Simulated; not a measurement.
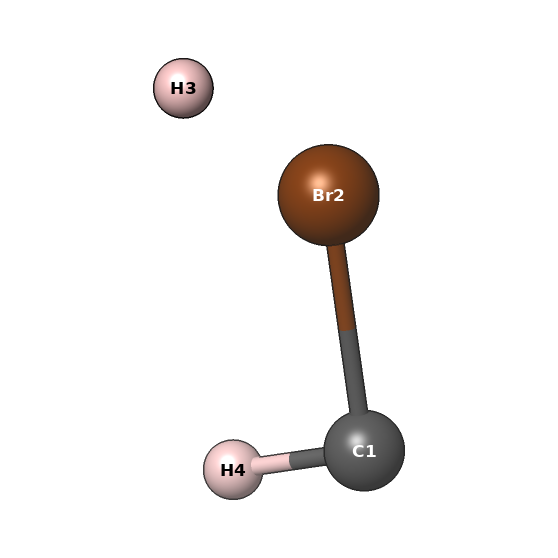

Numbered structure. State: charge −1, singlet. The computed structure is the end point of a PBE0-D4/def2-TZVPD optimisation. No frequency run is at hand to confirm it as a minimum.

Question: Describe the coordination of atom 1.

Answer: C1 has 2 neighbours (Br2 at 1.86, H4 at 1.12 Å); the arrangement is bent.

Timing: the PBE0-D4/def2-TZVPD run behind this (4 atoms in its input) needed 15 s (wall time) on 2 threads of Arm Neoverse V2. The host was shared, so the time is rough. The program was a development build.
